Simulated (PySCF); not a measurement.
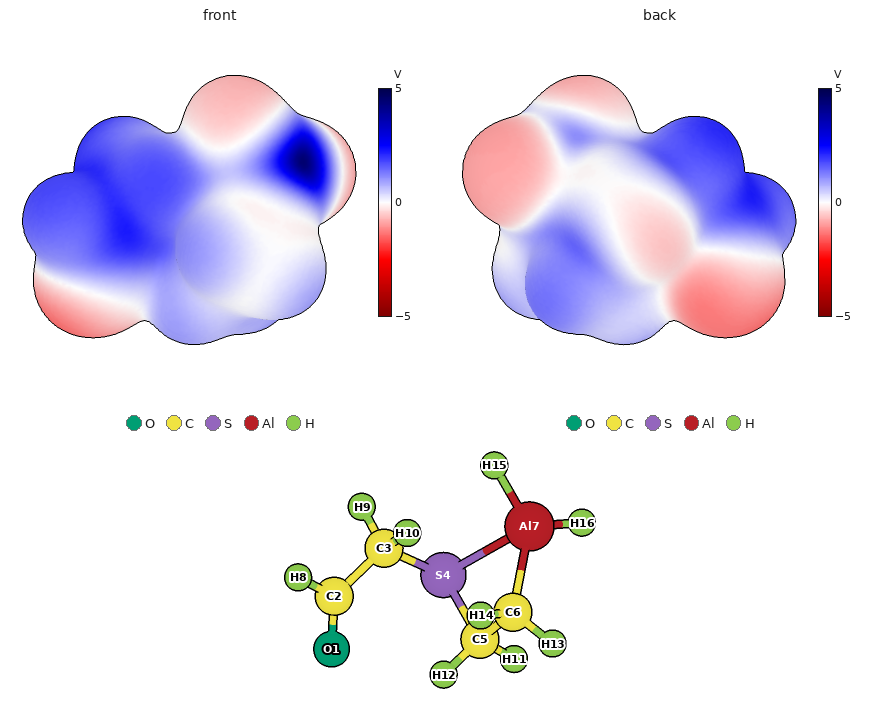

C$_{4}$H$_{9}$AlOS. The molecular electrostatic potential painted on the density surface at 0.004 e/bohr³, seen from the front and from behind; red is negative and blue positive. The bare structure is drawn below in the same view.

Geometry: GFN2-xTB.

Theory: PySCF 2.14.0, PBE0/pcSseg-1, SCF density, gas phase, non-relativistic.

The calculation's input:

```
{"job": {"kind": "nmr", "xc": "PBE0", "basis": "pcSseg-1"}, "charge": 0, "multiplicity": 1}
O      2.011041     1.643178     1.300375
C      2.172666     0.475924     1.106365
C      1.496236    -0.356413     0.059452
S      0.377498     0.574913    -1.032994
C     -0.884934     1.129508     0.173362
C     -1.628852    -0.089226     0.740724
Al    -1.335432    -1.243022    -0.897668
H      2.870144    -0.125185     1.725677
H      2.254069    -0.806243    -0.585101
H      0.941053    -1.174192     0.539604
H     -1.546224     1.753692    -0.429087
H     -0.386908     1.760231     0.908289
H     -2.642783     0.228362     1.016696
H     -1.159747    -0.389522     1.690266
H     -0.380480    -2.478212    -0.898406
H     -2.164946    -0.894850    -2.161482
```

Run with:

```sh
OMP_NUM_THREADS=1 python probes_run.py task.json out
```

Which sites attract a positive test charge, and which a negative one?

A positive charge is drawn to the negative regions and a negative charge to the positive ones. The most negative region (about −1.4 V, or −32 kcal/mol for a unit charge) lies over O1, the most positive (about +3.9 V, or +90 kcal/mol for a unit charge) over Al7. O1 is a likely acceptor of a hydrogen bond.

The PBE0/pcSseg-1 NMR shielding run behind this (16 atoms in its input) needed 61 s on one thread of Arm Neoverse N1, with a peak memory of 0.81 GiB. The host was shared with other jobs.
